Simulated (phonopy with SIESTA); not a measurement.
# Vibrational modes of VSe₂

A single layer of VSe₂ with a hexagonal cell, 3.2 Å from its lowest to its highest nuclei, a = 3.244 Å in the plane. The arrows show how the atoms move in two of the vibrations at the zone centre; half a period later all arrows turn round. Modes computed with LDA in SIESTA and phonopy by finite displacements in a 1 × 1 × 1 supercell (15 × 15 × 1 k-points for the unit cell).

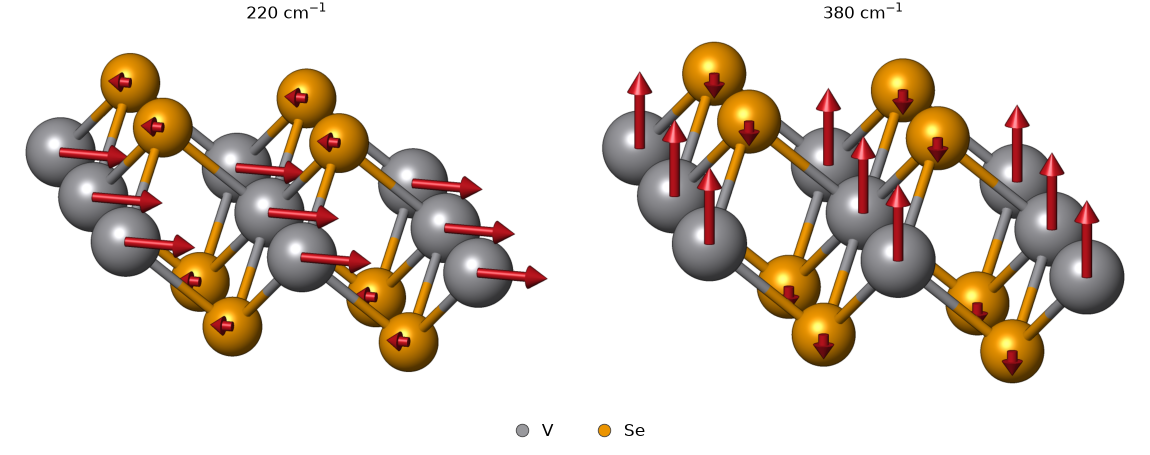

The mode at 220 cm⁻¹ is twofold, so the motion can also point elsewhere; in it V has 76 % of the kinetic energy. The mode at 380 cm⁻¹: V has 76 % of the kinetic energy.

The run is spin-polarised.

Run time: 2 min on 4 threads of Arm Neoverse V2, shared host (SIESTA, forces on displaced supercells, LDA, spin-polarised, VSe2, 3 atoms, k-mesh 15×15×1, basis DZP, supercell 1×1×1).
